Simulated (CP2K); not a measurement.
# C2H6Sn (SMILES [CH3][Sn][CH3]): PM3

Aim: the vertical ionisation energy of C2H6Sn at PM3, from 2 runs. 

Program for the calculation: CP2K 2026.2.

1 further run of the same task is left out (set aside as unsound or not needed).

**1. Starting point**

C2H6Sn has 9 atoms, charge 0, and is taken as a singlet. SMILES: `[CH3][Sn][CH3]`. The shape comes from GFN2-xTB, which is rough for such elements, and wasn't checked as a minimum.

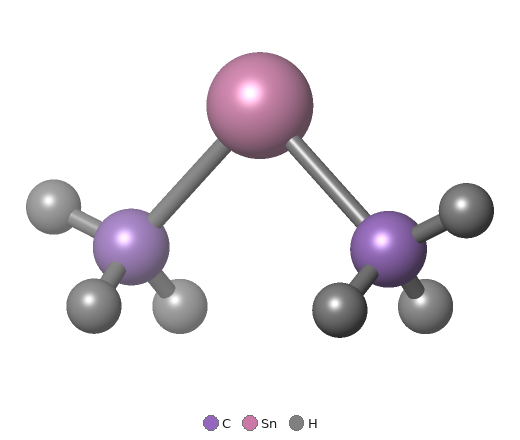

The structure, seen from a chosen angle (carbon purple, tin pink, hydrogen grey).

**2. Energy and forces at PM3**

Contents of molecule.xyz:

```xyz
9

C     -0.839670     1.071550    -0.925440
Sn     1.319130     0.423650    -0.738580
C      0.871270    -1.061490     0.907540
H     -1.478220     0.220310    -1.159840
H     -1.003610     1.824430    -1.695760
H     -1.197400     1.486070     0.017130
H      0.163900    -1.814690     0.561610
H      1.753110    -1.586870     1.272750
H      0.411490    -0.562950     1.760600
```

Contents of run.inp:

```
&FORCE_EVAL
    METHOD QS
    &DFT
        ! Quickstep
        &QS
            METHOD PM3
            EPS_DEFAULT 1.0E-10
            &SE
                &COULOMB
                    CUTOFF [angstrom] 50
                    RC_RANGE [angstrom] 0
                &END COULOMB
                &EXCHANGE
                    CUTOFF [angstrom] 50
                    RC_RANGE [angstrom] 0
                &END EXCHANGE
            &END SE
        &END QS
        &POISSON
            PERIODIC NONE
            POISSON_SOLVER ANALYTIC
        &END POISSON
        &SCF
            SCF_GUESS ATOMIC
            EPS_SCF 1.0E-07
            MAX_SCF 80
            &DIAGONALIZATION
                ALGORITHM STANDARD
            &END DIAGONALIZATION
            &MIXING
                METHOD DIRECT_P_MIXING
                ALPHA 0.4
            &END MIXING
        &END SCF
        &PRINT
            &MOMENTS
                PERIODIC F
                REFERENCE COM
                MAX_MOMENT 1
            &END MOMENTS
            &MO ON
                ENERGIES T
                OCCUPATION_NUMBERS T
                NDIGITS 6
                &EACH
                    QS_SCF 0
                &END EACH
                ADD_LAST NUMERIC
            &END MO
            &HIRSHFELD OFF
            &END HIRSHFELD
        &END PRINT
    &END DFT
    ! structure
    &SUBSYS
        &CELL
            ABC 13.2 13.6 13.5
            PERIODIC NONE
        &END CELL
        &TOPOLOGY
            COORD_FILE_NAME molecule.xyz
            COORD_FILE_FORMAT XYZ
            &CENTER_COORDINATES
            &END CENTER_COORDINATES
        &END TOPOLOGY
    &END SUBSYS
    ! extra output
    &PRINT
        &FORCES ON
        &END FORCES
    &END PRINT
&END FORCE_EVAL

&GLOBAL
    PROJECT_NAME run
    RUN_TYPE ENERGY_FORCE
    PRINT_LEVEL MEDIUM
&END GLOBAL
```

The run is started by

```sh
$ OMP_NUM_THREADS=1 cp2k.psmp -i run.inp > run.out 2>&1
```

The program printed:

```text
CP2K| version string:                                       CP2K version 2026.2
[...]
 GLOBAL| Method name                                                        CP2K
[...]
 GLOBAL| Run type                                                   ENERGY_FORCE
[...]
                             - Atoms:                                          9
[...]
                             - Spherical basis functions:                     18
[...]
 Number of electrons:                                                         18
[...]
     1 P_Mix/Diag. 0.40E+00    0.0     0.87083797       -10.4813795464 -1.05E+01
[...]
    21 DIIS/Diag.  0.55E-07    0.0     0.00000009       -15.0805405047 -2.49E-14
  *** SCF run converged in    21 steps ***
  Core-core repulsion energy [eV]:                            763.17597403305217
  Core Hamiltonian energy [eV]:                              -602.79013165382810
  Two-electron integral energy [eV]:                        -1141.49643763256904
  Electronic energy [eV]:                                   -1173.53835047011262
  Total energy [eV]:                                         -410.36237643706039
  Atomic reference energy [eV]:                               411.29554773113591
  Heat of formation [kcal/mol]:                                21.51944296736551
[...]
 SE_DIPOLE| Moment [Debye]          0.16330557       0.05176314      -0.09130970
 SE_DIPOLE| Derivative [a.u.]       0.00000000       0.00000000       0.00000000
 ENERGY| Total FORCE_EVAL ( QS ) energy [hartree]            -15.080540504675170
 FORCES| Atomic forces [hartree/bohr]
 FORCES|   Atom     x               y               z               |f|
 FORCES|      1  1.89217799E-02 -4.71838161E-03  8.84472656E-04   1.95212493E-02
 FORCES|      2 -2.89479224E-02 -9.31981578E-03  1.62230123E-02   3.44677720E-02
 FORCES|      3  5.05854666E-03  1.25578926E-02 -1.41203284E-02   1.95620355E-02
 FORCES|      4  7.70054015E-04 -2.02912408E-03 -4.09083534E-04   2.20854637E-03
 FORCES|      5  2.53939987E-03 -1.75546091E-04 -4.10669296E-04   2.57837495E-03
 FORCES|      6  1.33756795E-03  2.44426692E-04  1.58449133E-03   2.08792845E-03
 FORCES|      7 -8.12286035E-04 -1.49267487E-04 -2.11500753E-03   2.27053875E-03
 FORCES|      8  1.35072988E-03  1.44675329E-03 -1.70779108E-03   2.61421435E-03
 FORCES|      9 -2.17869860E-04  2.14306247E-03  7.09035190E-05   2.15527523E-03
 FORCES| Sum     4.16333634E-17  1.38777878E-16  1.94289029E-16
 FORCES| Total atomic force                                       2.42365145E-16
[...]
```

It took 0.22 s on 1 thread of Arm Neoverse V2, shared host.

**3. The doublet cation, same level**

molecule.xyz is that of step 2.

Contents of calc.inp:

```
&GLOBAL
   PROJECT_NAME calc
   RUN_TYPE ENERGY_FORCE
   PRINT_LEVEL MEDIUM
&END

&FORCE_EVAL
   METHOD QUICKSTEP
   &DFT
      CHARGE 1
      MULTIPLICITY 2
      UNRESTRICTED_KOHN_SHAM T
      &QS
         METHOD PM3
         EPS_DEFAULT 1.0E-10
         &SE
            &COULOMB
               CUTOFF [angstrom] 50
               RC_RANGE [angstrom] 0
            &END
            &EXCHANGE
               CUTOFF [angstrom] 50
               RC_RANGE [angstrom] 0
            &END
         &END
      &END
      &POISSON
         PERIODIC NONE
         POISSON_SOLVER ANALYTIC
      &END
      &SCF
         SCF_GUESS ATOMIC
         EPS_SCF 1.0E-07
         MAX_SCF 80
         ADDED_MOS 2
         &DIAGONALIZATION
            ALGORITHM STANDARD
         &END
         &MIXING
            METHOD DIRECT_P_MIXING
            ALPHA 0.4
         &END
      &END
      &PRINT
         &MOMENTS
            PERIODIC F
            REFERENCE COM
            MAX_MOMENT 1
         &END
         &MO ON
            ENERGIES T
            OCCUPATION_NUMBERS T
            NDIGITS 6
            &EACH
               QS_SCF 0
            &END
            ADD_LAST NUMERIC
         &END
         &HIRSHFELD OFF
         &END
      &END
   &END
   &SUBSYS
      &CELL
         ABC [angstrom] 13.2 13.6 13.5
         PERIODIC NONE
      &END
      &TOPOLOGY
         COORD_FILE_NAME molecule.xyz
         COORD_FILE_FORMAT XYZ
         &CENTER_COORDINATES
         &END
      &END
   &END
   &PRINT
      &FORCES ON
      &END
   &END
&END
```

The run is started by

```sh
$ OMP_NUM_THREADS=1 cp2k.psmp -i calc.inp -o calc.out
```

The program printed:

```text
CP2K| version string:                                       CP2K version 2026.2
[...]
 GLOBAL| Method name                                                        CP2K
[...]
 GLOBAL| Run type                                                   ENERGY_FORCE
[...]
                             - Atoms:                                          9
[...]
                             - Spherical basis functions:                     18
[...]
 Number of electrons:                                                          9
[...]
     1 P_Mix/Diag. 0.40E+00    0.0     0.50508769       -10.1178797411 -1.01E+01
[...]
    42 DIIS/Diag.  0.92E-07    0.0     0.00000010       -14.7628531832 -9.95E-14
  *** SCF run converged in    42 steps ***
  Core-core repulsion energy [eV]:                            763.17597403305217
  Core Hamiltonian energy [eV]:                              -576.39845678508573
  Two-electron integral energy [eV]:                        -1176.99036407041990
  Electronic energy [eV]:                                   -1164.89363882029579
  Total energy [eV]:                                         -401.71766478724356
  Atomic reference energy [eV]:                               411.29554773113591
  Heat of formation [kcal/mol]:                               220.87124525554646
[...]
 SE_DIPOLE| Moment [Debye]         -0.70220027      -0.22638819       0.39264420
 SE_DIPOLE| Derivative [a.u.]       0.00000000       0.00000000       0.00000000
 ENERGY| Total FORCE_EVAL ( QS ) energy [hartree]            -14.762853183244307
 FORCES| Atomic forces [hartree/bohr]
 FORCES|   Atom     x               y               z               |f|
 FORCES|      1  2.17412113E-02  3.34146061E-03 -8.05422568E-03   2.34246916E-02
 FORCES|      2 -5.07763023E-02 -1.63342654E-02  2.84366093E-02   6.04456934E-02
 FORCES|      3  1.69367838E-02  9.23542432E-03 -1.33916148E-02   2.34836764E-02
 FORCES|      4  4.01358995E-03 -6.65435756E-03 -1.55913057E-03   7.92592373E-03
 FORCES|      5  1.79591209E-03  9.59581620E-04 -1.45231556E-03   2.50106329E-03
 FORCES|      6  5.61302899E-03  8.33914584E-04  5.19615713E-03   7.69425480E-03
 FORCES|      7 -1.65031551E-03  3.78627907E-04 -7.67377199E-03   7.85835078E-03
 FORCES|      8  2.38072058E-03  3.99174363E-04 -8.31736705E-04   2.55322474E-03
 FORCES|      9 -5.46288299E-05  7.84043956E-03 -6.69971097E-04   7.86920188E-03
 FORCES| Sum    -1.24900090E-16 -3.19189120E-16 -2.28983499E-16
 FORCES| Total atomic force                                       4.12207677E-16
[...]
```

Run time: 0.28 s. Hardware: 1 thread of Arm Neoverse V2, shared host.

**4. Outcome**

Level: PM3.

| quantity | value |
| --- | --- |
| singlet C2H6Sn: total energy | -15.08054 Eh |
| singlet C2H6Sn: dipole moment | 0.19 D |
| singlet C2H6Sn: HOMO energy | -8.79 eV |
| singlet C2H6Sn: heat of formation at this unrelaxed shape | 21.5 kcal/mol |
| singlet C2H6Sn: largest force on an atom | 1.772 eV/Å |
| doublet cation: total energy | -14.76285 Eh |
| doublet cation: HOMO energy (highest over α and β) | -15.15 eV |
| doublet cation: LUMO energy (lowest over α and β) | -8.50 eV |
| doublet cation: heat of formation at this unrelaxed shape | 220.9 kcal/mol |
| doublet cation: largest force on an atom | 3.108 eV/Å |
| vertical ionisation energy (to the doublet cation) | 8.645 eV |

In words: The vertical ionisation energy comes to 8.64 eV (834 kJ/mol). The largest force (singlet C2H6Sn) is 1.77 eV/Å: the shape isn't a stationary point for this species at this level.
